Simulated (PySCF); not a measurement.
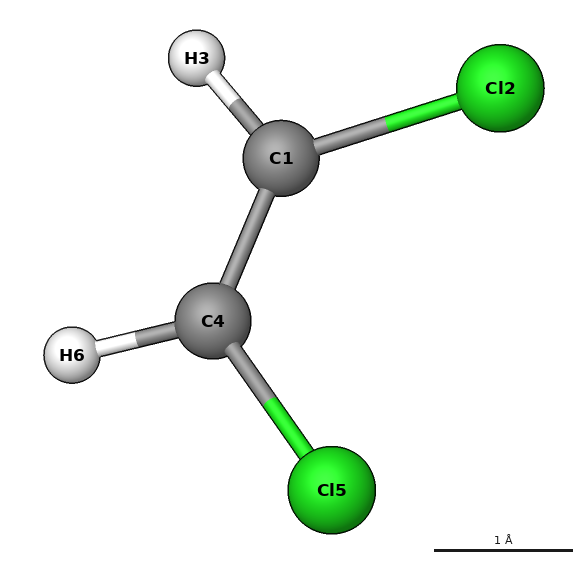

Numbered structure. The geometry was computed by an optimisation with PBE0-D4/def2-TZVP. No frequency run is at hand to confirm it as a minimum.

Q: What is the geometry at C1?

A: C1 has 3 neighbours (Cl2 at 1.71, H3 at 1.08, C4 at 1.32 Å); the arrangement is trigonal planar.

Q: What is the dihedral angle Cl2–C1–C4–Cl5?

A: 0° in size, that is syn (eclipsed).

Run time: the PBE0-D4/def2-TZVP relaxation behind this (6 atoms in its input) took 19 s (wall time) on 4 threads of Arm Neoverse V2. The host was shared, so the time is rough.
